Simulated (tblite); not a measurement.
**Geometry relaxation, with input and output: C$_{5}$H$_{13}$ClOSi (part 1 of 4)**

System: C$_{5}$H$_{13}$ClOSi.
Method: GFN2-xTB geometry optimisation, gas phase (tblite 0.8.0).

It belongs to a series of runs on one base structure; here: H on C replaced by CH2OCH3.

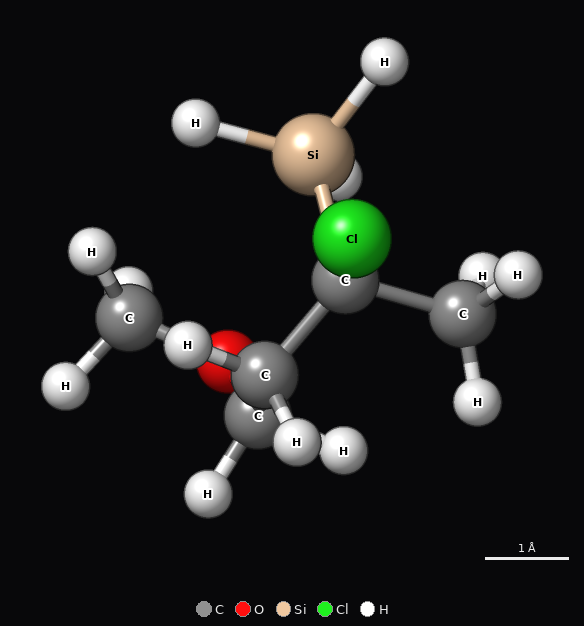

The starting structure (ball-and-stick view, seen at a tilt).

Input file:
```
{"job": {"kind": "relax", "xc": "GFN2-xTB", "basis": "xTB"}, "charge": 0, "multiplicity": 1}
C      2.197400    -1.400400     0.269300
O      1.266300    -1.096500    -0.638400
C      0.943400     0.083600    -1.085700
C      0.361500     1.193600    -0.345900
C     -0.988700     0.871400     0.264200
C     -2.020500     0.518100    -0.802000
Si    -0.997700    -0.494600     1.499900
Cl    -1.655800     2.312900     1.107700
H      3.205500    -1.051100    -0.112700
H      2.160600    -1.098300     1.303100
H      2.329300    -2.521400     0.280500
H      0.227800    -0.103500    -1.964700
H      1.830100     0.511700    -1.631800
H      0.169300     2.043500    -1.050700
H      0.945300     1.623700     0.493700
H     -1.784700     0.892800    -1.790600
H     -2.980500     0.996900    -0.491800
H     -2.183500    -0.584900    -0.767600
H     -2.304700    -0.536500     2.211400
H     -0.834000    -1.779700     0.770900
H      0.104900    -0.364200     2.480700
```

The first line tells a small driver script what to run in tblite; the rest is the geometry in Å.

Hardware: 1 CPU thread, shared host.

Command:
```bash
OMP_NUM_THREADS=1 python <driver script> task.json out
```

Log:
```
step      E/eV     max force
  0    -751.94518    5.056
  1    -752.70574    1.362
  2    -752.80565    0.702
  3    -752.86481    0.557
  4    -752.89934    0.491
  5    -752.93142    0.449
  6    -752.95535    0.391
  7    -752.97543    0.331
  8    -752.99461    0.425
  9    -753.01712    0.384
 10    -753.04168    0.297
 11    -753.06044    0.254
 12    -753.07321    0.202
 13    -753.08411    0.245
 14    -753.09387    0.238
 15    -753.10261    0.186
 16    -753.10855    0.157
 17    -753.11253    0.133
 18    -753.11617    0.135
 19    -753.12025    0.134
 20    -753.12468    0.168
 21    -753.12927    0.174
 22    -753.13441    0.233
 23    -753.14065    0.230
 24    -753.14768    0.186
 25    -753.15428    0.173
 26    -753.15969    0.158
 27    -753.16456    0.173
 28    -753.17008    0.152
 29    -753.17619    0.157
 30    -753.18181    0.143
 31    -753.18664    0.140
 32    -753.19077    0.189
 33    -753.19350    0.214
 34    -753.19711    0.142
 35    -753.20006    0.107
 36    -753.20188    0.089
 37    -753.20366    0.092
 38    -753.20536    0.104
 39    -753.20760    0.139
 40    -753.20980    0.128
 41    -753.21157    0.077
 42    -753.21305    0.082
 43    -753.21445    0.090
 44    -753.21592    0.103
 45    -753.21752    0.103
 46    -753.21919    0.093
 47    -753.22079    0.088
 48    -753.22211    0.081
 49    -753.22311    0.060
 50    -753.22397    0.059
 51    -753.22489    0.076
 52    -753.22593    0.086
 53    -753.22713    0.095
 54    -753.22854    0.103
 55    -753.23009    0.090
 56    -753.23168    0.122
 57    -753.23357    0.125
 58    -753.23562    0.102
 59    -753.23767    0.117
 60    -753.23975    0.118
 61    -753.24163    0.121
 62    -753.24414    0.143
 63    -753.24660    0.115
 64    -753.24970    0.117
 65    -753.25133    0.105
 66    -753.25377    0.120
 67    -753.25551    0.108
 68    -753.25771    0.105
 69    -753.26024    0.103
 70    -753.26319    0.108
 71    -753.26552    0.082
 72    -753.26703    0.081
 73    -753.26717    0.141
 74    -753.26894    0.075
 75    -753.26987    0.066
 76    -753.27133    0.071
 77    -753.27190    0.072
 78    -753.27241    0.051
 79    -753.27290    0.054
 80    -753.27353    0.070
 81    -753.27406    0.062
 82    -753.27454    0.049
 83    -753.27489    0.042
 84    -753.27518    0.042
 85    -753.27546    0.056
 86    -753.27574    0.050
 87    -753.27596    0.031
 88    -753.27614    0.030
 89    -753.27635    0.052
 90    -753.27666    0.068
 91    -753.27707    0.060
 92    -753.27750    0.046
 93    -753.27787    0.037
 94    -753.27819    0.046
 95    -753.27852    0.054
 96    -753.27886    0.038
 97    -753.27914    0.036
 98    -753.27940    0.034
 99    -753.27965    0.040
100    -753.27987    0.031
101    -753.28004    0.025
102    -753.28017    0.026
103    -753.28032    0.035
104    -753.28052    0.042
105    -753.28075    0.035
106    -753.28096    0.036
107    -753.28113    0.031
108    -753.28130    0.030
109    -753.28147    0.029
110    -753.28161    0.019
111    -753.28169    0.018
112    -753.28176    0.019
113    -753.28188    0.026
114    -753.28205    0.034
115    -753.28225    0.035
116    -753.28243    0.031
117    -753.28258    0.031
118    -753.28275    0.035
119    -753.28297    0.040
120    -753.28319    0.031
121    -753.28333    0.021
122    -753.28343    0.021
123    -753.28354    0.025
124    -753.28368    0.024
125    -753.28383    0.025
126    -753.28395    0.027
127    -753.28407    0.026
128    -753.28421    0.034
129    -753.28441    0.041
130    -753.28463    0.039
131    -753.28482    0.028
132    -753.28498    0.027
133    -753.28512    0.025
134    -753.28524    0.017
135    -753.28532    0.014
136    -753.28537    0.013
137    -753.28542    0.015
138    -753.28546    0.013
139    -753.28549    0.015
140    -753.28552    0.013
141    -753.28555    0.011
142    -753.28558    0.011
143    -753.28561    0.008
```

Trajectory as extended XYZ (Å, eV, eV/Å), 39 of the 144 frames kept, from step=0 to step=143:
```
21
Properties=species:S:1:pos:R:3:forces:R:3 step=0 energy=-751.94518
C     2.1974   -1.4004    0.2693    3.8590  -1.1980   0.2930
O     1.2663   -1.0965   -0.6384   -2.4720  -3.8260   0.6530
C     0.9434    0.0836   -1.0857    0.6130   2.3500  -4.4350
C     0.3615    1.1936   -0.3459   -1.3600   2.7350   1.8860
C    -0.9887    0.8714    0.2642   -0.5960   0.3180  -1.0920
C    -2.0205    0.5181   -0.8020   -1.2240  -0.3290   0.6420
Si   -0.9977   -0.4946    1.4999    0.0740  -1.7960   1.5750
Cl   -1.6558    2.3129    1.1077    0.3600   0.4500   0.2670
H     3.2055   -1.0511   -0.1127   -0.3100   0.0680   0.3350
H     2.1606   -1.0983    1.3031   -0.6900   0.5240   0.3800
H     2.3293   -2.5214    0.2805   -0.4880   0.8390  -0.0440
H     0.2278   -0.1035   -1.9647    0.5620  -0.1560   0.9210
H     1.8301    0.5117   -1.6318    0.1710   0.1960   0.1480
H     0.1693    2.0435   -1.0507    0.4420  -0.5110   0.2890
H     0.9453    1.6237    0.4937    0.3250  -0.4140  -0.4850
H    -1.7847    0.8928   -1.7906    0.1020  -0.1610  -0.0850
H    -2.9805    0.9969   -0.4918    0.5010  -0.5320  -0.4200
H    -2.1835   -0.5849   -0.7676    0.0630   0.8690  -0.6390
H    -2.3047   -0.5365    2.2114    0.4160   0.1300  -0.2540
H    -0.8340   -1.7797    0.7709   -0.0630   0.3190   0.2520
H     0.1049   -0.3642    2.4807   -0.2850   0.1260  -0.1870
21
Properties=species:S:1:pos:R:3:forces:R:3 step=4 energy=-752.89934
C     2.2771   -1.4256    0.2625   -0.2500   0.1420  -0.0860
O     1.1702   -1.1663   -0.5908    0.1570   0.4070   0.2250
C     0.9633    0.1139   -1.1675   -0.0210  -0.0340   0.1600
C     0.3262    1.2414   -0.3208    0.1320  -0.1930  -0.0630
C    -1.0270    0.8599    0.2634    0.1740   0.0490   0.0660
C    -2.0565    0.5182   -0.7984   -0.0250   0.0390   0.0880
Si   -0.9920   -0.5621    1.5521    0.0210   0.1320  -0.0800
Cl   -1.6316    2.3432    1.1298    0.1800  -0.0190   0.0800
H     3.2265   -1.0285   -0.1182   -0.1980   0.0500  -0.1040
H     2.1241   -1.0700    1.2927   -0.0300   0.1050  -0.2630
H     2.3235   -2.5147    0.2864    0.1260   0.0250   0.0400
H     0.2394   -0.1123   -1.9558    0.1380  -0.0160  -0.1320
H     1.8762    0.5231   -1.6370   -0.0220  -0.2730   0.2060
H     0.1889    2.0581   -1.0411    0.0270   0.0840   0.1880
H     0.9795    1.6040    0.4827    0.0160  -0.2300  -0.1740
H    -1.7859    0.8774   -1.7860    0.0180   0.0750  -0.0660
H    -2.9935    0.9742   -0.5124   -0.3280  -0.0500  -0.1070
H    -2.1880   -0.5567   -0.8183   -0.0960  -0.1050  -0.3060
H    -2.2907   -0.5287    2.2063   -0.0840   0.0100   0.1280
H    -0.8384   -1.7795    0.7851   -0.0230  -0.2850   0.0340
H     0.0999   -0.3519    2.4849    0.0880   0.0870   0.1660
21
Properties=species:S:1:pos:R:3:forces:R:3 step=8 energy=-752.99461
C     2.2653   -1.4072    0.2486   -0.0360   0.0810   0.0870
O     1.1352   -1.1333   -0.5416   -0.2080  -0.3380  -0.1530
C     0.9634    0.1131   -1.1665   -0.0550  -0.0740  -0.0770
C     0.3295    1.2275   -0.3308   -0.0760   0.0430   0.0380
C    -1.0253    0.8543    0.2684   -0.1250  -0.1250  -0.1360
C    -2.0769    0.5249   -0.7973    0.0170  -0.0110  -0.1330
Si   -0.9839   -0.5728    1.5589   -0.0100  -0.0330  -0.0070
Cl   -1.5800    2.3465    1.1543    0.0790  -0.1520  -0.0250
H     3.1994   -1.0033   -0.1509   -0.0770   0.1070  -0.1790
H     2.1096   -1.0302    1.2563    0.1730   0.1110   0.2760
H     2.3441   -2.4978    0.2934   -0.0280   0.1450  -0.0340
H     0.2746   -0.1198   -1.9831    0.0490   0.0110  -0.1340
H     1.9030    0.4770   -1.6002    0.1070  -0.0160   0.0600
H     0.2018    2.0828   -1.0012   -0.0180   0.0370  -0.0250
H     1.0080    1.5485    0.4583    0.0480  -0.1010   0.1660
H    -1.7877    0.8915   -1.7819   -0.0410   0.2210   0.0540
H    -3.0501    0.9492   -0.5430    0.1820  -0.0490   0.0180
H    -2.2061   -0.5541   -0.8963    0.0550   0.0740   0.0700
H    -2.2916   -0.5234    2.2280    0.1530  -0.0030   0.0010
H    -0.8479   -1.8264    0.8116   -0.0520   0.0730   0.2210
H     0.1064   -0.3299    2.5143   -0.1360  -0.0010  -0.0860
21
Properties=species:S:1:pos:R:3:forces:R:3 step=11 energy=-753.06044
C     2.2404   -1.3712    0.2527   -0.0790   0.0260  -0.0740
O     1.0873   -1.1495   -0.5307   -0.0220   0.0230   0.1420
C     0.9518    0.0996   -1.1754    0.1020  -0.2320  -0.0200
C     0.3283    1.2154   -0.3353    0.0460  -0.2110  -0.0360
C    -1.0305    0.8332    0.2455   -0.0050  -0.1320   0.1500
C    -2.0868    0.5285   -0.8179    0.1100   0.0700  -0.0620
Si   -0.9798   -0.5739    1.5541   -0.0630  -0.1000   0.0810
Cl   -1.5222    2.3132    1.1692   -0.1680  -0.0020   0.0370
H     3.1413   -0.9651   -0.2124    0.0030   0.1990  -0.0760
H     2.1361   -0.9767    1.2696    0.0420   0.0340  -0.1000
H     2.3596   -2.4515    0.2946   -0.0640  -0.0960   0.1340
H     0.3191   -0.1221   -2.0343   -0.1210   0.0410  -0.1200
H     1.9302    0.4212   -1.5459    0.1150   0.1350  -0.0570
H     0.2084    2.1024   -0.9638    0.0680  -0.0370  -0.0870
H     1.0297    1.4763    0.4628   -0.1660  -0.0300   0.0940
H    -1.7961    0.9531   -1.7731   -0.0370   0.1390  -0.1560
H    -3.0688    0.9216   -0.5635    0.1050   0.0830   0.1790
H    -2.2107   -0.5450   -0.9500    0.1610  -0.0030   0.0040
H    -2.2692   -0.5201    2.2521    0.0560   0.0410  -0.0150
H    -0.8661   -1.8618    0.8756   -0.0210   0.0310   0.1080
H     0.0892   -0.3107    2.5257   -0.0600   0.0200  -0.1270
21
Properties=species:S:1:pos:R:3:forces:R:3 step=15 energy=-753.10261
C     2.2304   -1.3568    0.2460    0.0850  -0.0320  -0.0030
O     1.0627   -1.1574   -0.5128    0.0090   0.0000  -0.0800
C     0.9569    0.0725   -1.1889   -0.0580   0.1590   0.0190
C     0.3316    1.1841   -0.3403   -0.0240   0.1020   0.0570
C    -1.0280    0.8109    0.2433    0.0020   0.0760  -0.1150
C    -2.0734    0.5408   -0.8351   -0.0210   0.0050   0.0270
Si   -0.9892   -0.5849    1.5599   -0.0240   0.0160  -0.0410
Cl   -1.5290    2.2899    1.1788   -0.0420  -0.0640  -0.0210
H     3.1056   -0.9194   -0.2498   -0.0270  -0.0670   0.0020
H     2.1566   -0.9455    1.2583   -0.0410   0.0700  -0.0540
H     2.3561   -2.4383    0.3188    0.0480   0.0460   0.0300
H     0.3267   -0.1175   -2.0678    0.0880  -0.0450   0.1220
H     1.9493    0.4122   -1.5309   -0.1210  -0.0860  -0.0320
H     0.2245    2.0855   -0.9582    0.0450  -0.1390  -0.0090
H     1.0071    1.4368    0.4812    0.0190  -0.0480   0.0050
H    -1.8079    1.0053   -1.7875   -0.0260  -0.0140   0.1120
H    -3.0489    0.9234   -0.5384    0.0560  -0.0190   0.0510
H    -2.1792   -0.5351   -0.9752    0.0810   0.0890  -0.1420
H    -2.2604   -0.5101    2.2665   -0.1400   0.0440   0.0670
H    -0.8780   -1.8819    0.9210   -0.0130  -0.1320  -0.0080
H     0.0774   -0.2975    2.5106    0.1030   0.0390   0.0150
21
Properties=species:S:1:pos:R:3:forces:R:3 step=19 energy=-753.12025
C     2.2287   -1.3470    0.2403   -0.0360   0.0350   0.0070
O     1.0521   -1.1611   -0.5121    0.0700  -0.0610  -0.0060
C     0.9515    0.0721   -1.1851    0.0190  -0.1280   0.0300
C     0.3320    1.1774   -0.3338    0.0430  -0.0530   0.0030
C    -1.0287    0.8049    0.2349    0.0180  -0.0510   0.1130
C    -2.0703    0.5495   -0.8411    0.0140  -0.0020  -0.0060
Si   -0.9990   -0.5921    1.5604   -0.0210  -0.0170   0.0450
Cl   -1.5356    2.2684    1.1832   -0.0360   0.0310   0.0180
H     3.0871   -0.9072   -0.2758    0.0880  -0.0750  -0.0100
H     2.1582   -0.9097    1.2406   -0.0210   0.0480  -0.0050
H     2.3667   -2.4231    0.3369    0.0220   0.0060   0.0100
H     0.3423   -0.1242   -2.0698   -0.1290  -0.0090   0.0030
H     1.9450    0.3918   -1.5273    0.0170   0.0520  -0.0290
H     0.2420    2.0683   -0.9585    0.0070   0.0880   0.0000
H     1.0064    1.4044    0.4936    0.0380   0.0560   0.0200
H    -1.8183    1.0389   -1.7787    0.0080   0.1310  -0.0280
H    -3.0400    0.9160   -0.5182   -0.0770  -0.0700   0.0110
H    -2.1509   -0.5180   -1.0251   -0.0030  -0.0480  -0.0700
H    -2.2734   -0.4957    2.2831    0.0610   0.0200  -0.0570
H    -0.8895   -1.9139    0.9508   -0.0330   0.0660   0.0480
H     0.0849   -0.2826    2.5012   -0.0500  -0.0180  -0.0950
21
Properties=species:S:1:pos:R:3:forces:R:3 step=23 energy=-753.14065
C     2.2348   -1.3360    0.2376    0.1230  -0.0640   0.0030
O     1.0661   -1.1888   -0.5269    0.0080   0.0440  -0.0140
C     0.9466    0.0508   -1.1774   -0.0280   0.0900  -0.1170
C     0.3413    1.1657   -0.3188   -0.0250  -0.0340  -0.0150
C    -1.0276    0.7934    0.2443   -0.0080   0.0630  -0.1610
C    -2.0633    0.5576   -0.8478    0.0040   0.0110  -0.0290
Si   -1.0178   -0.6020    1.5690    0.0260   0.0910  -0.0970
Cl   -1.5629    2.2526    1.1892    0.0670   0.0000  -0.0010
H     3.1017   -0.9292   -0.2974    0.0050   0.0240   0.0570
H     2.1498   -0.8556    1.2180    0.0650  -0.0090  -0.0470
H     2.3852   -2.4065    0.3651   -0.0360  -0.0330   0.1200
H     0.3162   -0.1378   -2.0510   -0.0850   0.0060   0.0370
H     1.9306    0.3860   -1.5425   -0.0340  -0.0330   0.0080
H     0.2647    2.0584   -0.9577   -0.0230  -0.1200   0.1950
H     1.0172    1.3945    0.5121   -0.0440   0.0060  -0.0940
H    -1.8303    1.1112   -1.7605   -0.0420   0.0660   0.1300
H    -3.0415    0.8798   -0.4902    0.0320  -0.1540  -0.1040
H    -2.1126   -0.5018   -1.1029    0.0150   0.0900   0.0390
H    -2.2829   -0.4704    2.2855   -0.0500  -0.0040   0.0350
H    -0.9125   -1.9320    0.9903   -0.0200  -0.0190  -0.0320
H     0.0882   -0.2728    2.4616    0.0500  -0.0200   0.0880
21
Properties=species:S:1:pos:R:3:forces:R:3 step=26 energy=-753.15969
C     2.2502   -1.3300    0.2351   -0.0330  -0.0030  -0.0230
O     1.0797   -1.2060   -0.5364   -0.0100   0.0020  -0.0270
C     0.9390    0.0356   -1.1846   -0.0260   0.0290   0.0650
C     0.3480    1.1440   -0.3104   -0.0790   0.0450   0.0170
C    -1.0273    0.7873    0.2365   -0.0940  -0.0270   0.0210
C    -2.0581    0.5670   -0.8597   -0.0180   0.0330  -0.0170
Si   -1.0292   -0.5980    1.5651    0.0120  -0.0270   0.0240
Cl   -1.5678    2.2405    1.1967    0.1110  -0.0170  -0.0730
H     3.1163   -0.9435   -0.3127    0.0470   0.0320   0.0240
H     2.1545   -0.8050    1.1901    0.1130  -0.0300   0.0070
H     2.3975   -2.3943    0.4089   -0.0560  -0.0050   0.0960
H     0.2779   -0.1490   -2.0364    0.0500  -0.0140   0.0170
H     1.9190    0.3734   -1.5514   -0.0360  -0.0150  -0.1200
H     0.2798    2.0444   -0.9238   -0.0510   0.0760  -0.0920
H     1.0248    1.3811    0.5132    0.0000  -0.1250   0.0510
H    -1.8475    1.1942   -1.7279   -0.0750  -0.0060   0.0370
H    -3.0499    0.8182   -0.4872    0.0150  -0.0480  -0.0360
H    -2.0799   -0.4775   -1.1726    0.1260   0.0950   0.0070
H    -2.2911   -0.4492    2.2911    0.0090  -0.0090   0.0020
H    -0.9384   -1.9487    1.0255   -0.0080   0.0480  -0.0590
H     0.0935   -0.2675    2.4404    0.0030  -0.0330   0.0800
```

Cost: the GFN2-xTB geometry optimisation behind this (21 atoms in its input) took 2.4 s of wall time on one thread of Arm Neoverse N1, with a peak memory of 0.18 GiB. The machine was shared with other jobs.
